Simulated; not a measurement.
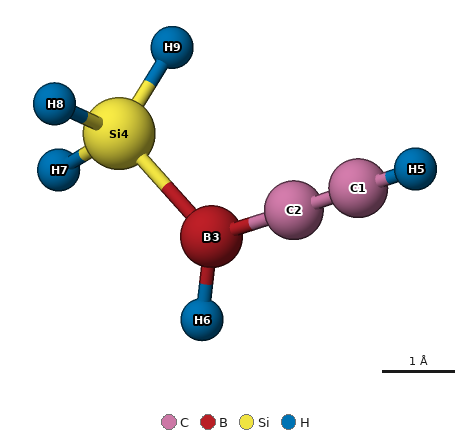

The structure (ball-and-stick view, seen at a tilt; atoms are numbered from 1 in the order of the input).

Phonon calculation, with input and output: C2H5BSi

- system: C2H5BSi, SMILES C#CB[SiH3]
- method: RHF/def2-SVP

It belongs to a series of runs on one base structure; here: vibrations at the highest image of the band. Figures and captions count atoms from 1; the log counts them from 0 in places.

**Input**
```yaml
crystal:
  periodic: [false, false, false]
  atoms:
    - { symbol: C, position_ang: [0.617649, 2.154791, 1.271749] }
    - { symbol: C, position_ang: [0.638681, 1.268652, 0.4604] }
    - { symbol: B, position_ang: [0.646426, 0.132874, -0.561909] }
    - { symbol: Si, position_ang: [-0.742867, -1.368325, -0.47057] }
    - { symbol: H, position_ang: [0.603275, 2.943004, 1.989437] }
    - { symbol: H, position_ang: [1.506171, 0.141154, -1.397615] }
    - { symbol: H, position_ang: [-0.745749, -2.194083, -1.704226] }
    - { symbol: H, position_ang: [-0.413837, -2.253025, 0.678851] }
    - { symbol: H, position_ang: [-2.109749, -0.825052, -0.266117] }
basis:
  gaussian: { orbitals: def2-SVP }
hamiltonian:
  xc: hf
phonons: {}
```

Run as:
```bash
dft run input.yaml --threads 1 --pin off --max-ram 2048MiB --backend cpu --events-out ev --progress --plain --runs-dir out
```

**Log**
```
Engine: dft, x86_64-unknown-linux-gnu
Functional definition: HF
  exchange = exact_x
  correlation = 0
945 factors; integrals over basis functions are off by at most 3.5e-4 eV
mean field evaluation 1: about -10664.9097 eV, gradient 2.4e1 eV
mean field evaluation 2: about -10665.0181 eV, gradient 2.3e1 eV
mean field evaluation 4: about -10667.1476 eV, gradient 2.9e0 eV
mean field evaluation 8: about -10667.1856 eV, gradient 5.3e-4 eV
mean field -10667.18562820 eV, -392.0118413581 hartree, gradient 1.8e-5 eV, S^2 0.000000; 0 other end points of the search recorded, 0 dependent functions left out
the calculation of the forces begins
reference -10667.18562820 eV, -392.0118413581 hartree; 18, 18 occupied and 67, 67 virtual orbitals, 945 factors
these checks for a lower state are left out or cut short: stability, starts, cluster_reference, orbital_swaps, neighbouring_geometries, increment
945 factors; integrals over basis functions are off by at most 3.5e-4 eV
mean field evaluation 16: about -10667.1856 eV, gradient 1.6e-6 eV
mean field -10667.18558862 eV, -392.0118399037 hartree, gradient 1.7e-6 eV, S^2 0.000000; 0 other end points of the search recorded, 0 dependent functions left out
[... from here on the field's lines of each further geometry are left out, up to the last ...]
the calculation of the forces begins
reference -10667.18562866 eV, -392.0118413750 hartree; 18, 18 occupied and 67, 67 virtual orbitals, 945 factors
these checks for a lower state are left out or cut short: stability, starts, cluster_reference, orbital_swaps, neighbouring_geometries, increment
945 factors; integrals over basis functions are off by at most 3.5e-4 eV
mean field -10667.18561176 eV, -392.0118407541 hartree, gradient 1.2e-6 eV, S^2 0.000000; 0 other end points of the search recorded, 0 dependent functions left out
the calculation of the forces begins
reference -10667.18561176 eV, -392.0118407541 hartree; 18, 18 occupied and 67, 67 virtual orbitals, 945 factors
WARN: phonons: modes at or below zero, which the zero-point energy, F, S and C_V leave out: 1, the lowest at -46.50 cm⁻¹. A minimum has none, and a first-order saddle one
Total energy: -10667.18562820 eV, -392.0118413581 hartree
Atom 0 at     0.617649     2.154791     1.271749 Å, force    -0.007035    -0.005900     0.004987 eV/Å
Atom 1 at     0.638681     1.268652     0.460400 Å, force     0.005514     0.011186    -0.011633 eV/Å
Atom 2 at     0.646426     0.132874    -0.561909 Å, force     0.001824    -0.012470     0.002330 eV/Å
Atom 3 at    -0.742867    -1.368325    -0.470570 Å, force     0.001365     0.004696    -0.002551 eV/Å
Atom 4 at     0.603275     2.943004     1.989437 Å, force    -0.001871     0.000871     0.002553 eV/Å
Atom 5 at     1.506171     0.141154    -1.397615 Å, force     0.000051     0.000799     0.001951 eV/Å
Atom 6 at    -0.745749    -2.194083    -1.704226 Å, force    -0.004423    -0.003389    -0.002188 eV/Å
Atom 7 at    -0.413837    -2.253025     0.678851 Å, force     0.003271    -0.000802     0.001167 eV/Å
Atom 8 at    -2.109749    -0.825052    -0.266117 Å, force     0.001303     0.005008     0.003383 eV/Å
Dipole moment:     0.054671     0.200136     0.108489 e Å
Vibrations: -46.50 138.53 282.27 408.68 469.62 557.80 721.46 764.98 841.74 917.14 951.92 987.14 1019.51 1032.92 1167.46 2285.55 2301.91 2312.56 2324.21 2726.67 3610.20 cm⁻¹, zero-point energy 1.600776 eV
```

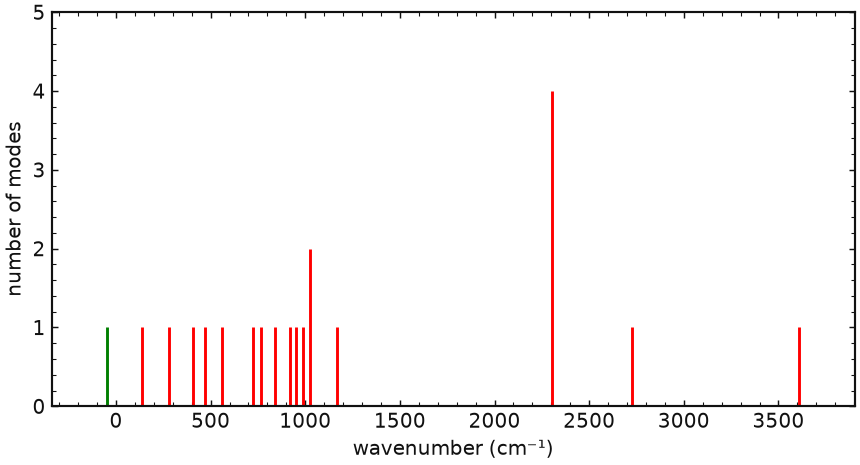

Harmonic vibrational wavenumbers from the force constants; neighbouring modes closer than 17 cm⁻¹ are counted in one stick, and imaginary ones are drawn at negative wavenumbers. 21 modes from 46i to 3610 cm⁻¹, 1 imaginary beyond 8i (46i cm⁻¹): not a clean minimum; so soft a mode can be a shallow saddle, an incomplete relaxation or noise of the force constants.

**Results in brief**

| quantity | value |
| --- | --- |
| outcome | converged |
| total energy | −10667.1856 eV |
| mean-field energy | −10667.1856 eV |
| largest force (length of the vector) | 0.017 eV/Å |
| hardware | 1 thread of Intel Xeon @ 2.70GHz, 189 GiB of memory available, shared host |
| wall time | 88 s |
| peak memory | 0.15 GiB |
